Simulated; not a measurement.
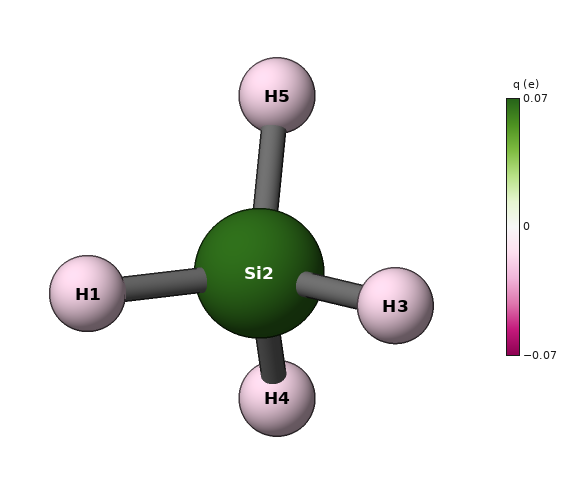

Atoms are coloured by their Mulliken charges. Computed geometry: PBE0-D4/def2-TZVP optimisation. Properties computed with RKS PBE0-D4/def2-TZVP.

List the Mulliken charges.

```csv
atom,value (e)
H1,−0.02
Si2,0.07
H3,−0.02
H4,−0.02
H5,−0.02
```

Mulliken values depend strongly on the basis set and can even reverse the polarity of a bond.

Cost: the PBE0-D4/def2-TZVP vibrational analysis behind this (5 atoms in its input) took 3 s of wall time on 4 threads of Arm Neoverse V1. The host was shared with other jobs. The program was a development build.
